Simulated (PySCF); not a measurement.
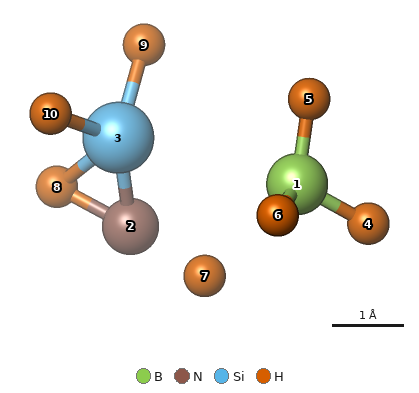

Fig. 1: The input geometry (ball-and-stick view, seen at a tilt; atoms are numbered from 1 in the order of the input). Sticks are drawn by distance; a stretched bond gets none, so the picture shows separate pieces. Bond lengths as drawn: B–H 1.21 to 1.23 Å, H–N 1.21 Å, H–Si 1.48 to 1.50 Å and N–Si 1.45 Å.

Run report: BSiNH$_{7}$ (charge −1), excited-state calculation

System: BSiNH$_{7}$, charge −1.
Method: TDDFT HSE06/def2-SVPD, vertical, gas phase, core orbitals frozen in the response (PySCF 2.14.0).

Some settings of this run were made unusual or wrong on purpose. The geometry comes from this level: GFN2-xTB, altered.

## The input
```
{"job": {"kind": "uv", "xc": "HSE06", "basis": "def2-SVPD", "nstates": 25, "ntriplets": 2, "tda": false, "scf": {"guess": "1e", "max_cycle": 99}}, "charge": -1, "multiplicity": 1}
B      1.428437     0.419355     0.166085
N     -0.974339    -1.224683    -0.987777
Si    -1.396843    -0.175773    -0.073425
H      2.346086     0.375711    -0.641220
H      1.072445     1.565763     0.349218
H      1.797486    -0.077080     1.227663
H      0.515868    -1.349665    -0.608234
H     -2.176960    -1.206877    -0.821078
H     -1.874040     1.145596    -0.531898
H     -1.930644    -0.289712     1.321205
```

The first line tells a small driver script what to run in PySCF; the rest is the geometry in Å.

Hardware: 1 CPU thread, shared host.

Command:
```bash
OMP_NUM_THREADS=1 python <driver script> task.json out
```

## Output
```
final grid: 71736 points
cycle   1  E = -240.0398015687  dE =  9.551e+01  |g| = 9.492e+00  |ddm| = 1.162e+02
cycle   2  E = -309.0110380439  dE = -6.897e+01  |g| = 6.914e+00  |ddm| = 1.162e+02
cycle   3  E = -360.6365989714  dE = -5.163e+01  |g| = 4.565e+00  |ddm| = 7.758e+01
cycle   4  E = -356.0170499975  dE =  4.620e+00  |g| = 5.158e+00  |ddm| = 6.085e+01
cycle   5  E = -372.4061387403  dE = -1.639e+01  |g| = 9.881e-01  |ddm| = 2.683e+01
cycle   6  E = -370.2956433105  dE =  2.110e+00  |g| = 1.883e+00  |ddm| = 1.173e+01
cycle   7  E = -372.5322647176  dE = -2.237e+00  |g| = 5.594e-01  |ddm| = 1.070e+01
cycle   8  E = -372.6291127359  dE = -9.685e-02  |g| = 3.503e-01  |ddm| = 1.196e+00
cycle   9  E = -372.6774355466  dE = -4.832e-02  |g| = 1.218e-01  |ddm| = 6.804e-01
cycle  10  E = -372.6734786108  dE =  3.957e-03  |g| = 1.587e-01  |ddm| = 9.447e-01
cycle  11  E = -372.6860274521  dE = -1.255e-02  |g| = 3.010e-02  |ddm| = 3.666e-01
cycle  12  E = -372.6863805904  dE = -3.531e-04  |g| = 1.226e-02  |ddm| = 6.314e-02
cycle  13  E = -372.6864462401  dE = -6.565e-05  |g| = 3.292e-03  |ddm| = 3.548e-02
cycle  14  E = -372.6864494067  dE = -3.167e-06  |g| = 9.365e-04  |ddm| = 8.045e-03
cycle  15  E = -372.6864498603  dE = -4.536e-07  |g| = 1.351e-04  |ddm| = 3.414e-03
cycle  16  E = -372.6864498706  dE = -1.027e-08  |g| = 2.060e-05  |ddm| = 5.746e-04
cycle  17  E = -372.6864498708  dE = -1.951e-10  |g| = 7.330e-06  |ddm| = 8.632e-05
converged SCF energy = -372.6864498708

Static polarisability (au): isotropic 97.958, principal 65.021 80.393 148.458

Singlet excitations
state   eV       nm        f      main configurations
  1   1.3791    899.0   0.02046   H->L 0.98
  2   3.3012    375.6   0.00081   H-1->L 0.98
  3   3.7566    330.0   0.02758   H->L+1 0.97
  4   4.0151    308.8   0.03418   H->L+2 0.95
  5   4.2827    289.5   0.01399   H-2->L 0.85, H->L+3 0.13
  6   4.4356    279.5   0.15114   H->L+3 0.59, H-3->L 0.17, H-2->L 0.12
  7   4.7550    260.7   0.00402   H->L+4 0.66, H-3->L 0.30
  8   5.0089    247.5   0.32744   H-3->L 0.41, H->L+4 0.25, H->L+3 0.20
  9   5.1179    242.3   0.00357   H-4->L 0.94
 10   5.6195    220.6   0.06470   H->L+5 0.67, H->L+6 0.25
 11   6.0732    204.1   0.11689   H-1->L+1 0.52, H->L+6 0.27
 12   6.1020    203.2   0.05561   H->L+6 0.41, H-1->L+1 0.32, H->L+5 0.12
 13   6.2437    198.6   0.04470   H-1->L+3 0.57, H-1->L+2 0.34
 14   6.3830    194.2   0.00831   H->L+7 0.94
 15   6.4112    193.4   0.00885   H-1->L+2 0.55, H-1->L+3 0.25, H-1->L+1 0.13
 16   6.6465    186.5   0.04210   H->L+8 0.57, H-5->L 0.26, H-2->L+2 0.08
 17   6.6853    185.5   0.00185   H-5->L 0.57, H->L+8 0.35
 18   6.7078    184.8   0.05164   H-2->L+1 0.43, H-2->L+2 0.34, H-5->L 0.13
 19   6.8387    181.3   0.04134   H->L+9 0.79, H-2->L+1 0.14
 20   6.9332    178.8   0.01459   H-2->L+2 0.47, H-2->L+1 0.31, H->L+9 0.12
 21   7.0278    176.4   0.00212   H->L+10 0.82, H->L+11 0.14
 22   7.0701    175.4   0.00345   H-1->L+4 0.88
 23   7.0982    174.7   0.08404   H-3->L+1 0.56, H-3->L+2 0.37
 24   7.1662    173.0   0.02795   H->L+11 0.68, H->L+10 0.13, H-2->L+3 0.10
 25   7.1982    172.2   0.03473   H-2->L+3 0.81

Triplet excitations (Tamm-Dancoff, eV): 0.4829 2.8935
```

## Outcome

| quantity | value |
| --- | --- |
| outcome | converged |
| total energy | −372.686450 hartree |
| HOMO | −0.03 eV |
| LUMO | 1.76 eV |
| mean polarisability | 97.96 a.u. |
| lowest singlet excitation | 1.38 eV |
| wall time | 16 s |
| peak memory | 0.5 GiB |

Some settings of this run were drawn to be unusual or wrong. It converged; results that depend on the unusual settings are not reference values.

Hardware used: one thread of Arm Neoverse V2. The machine was shared with other jobs.
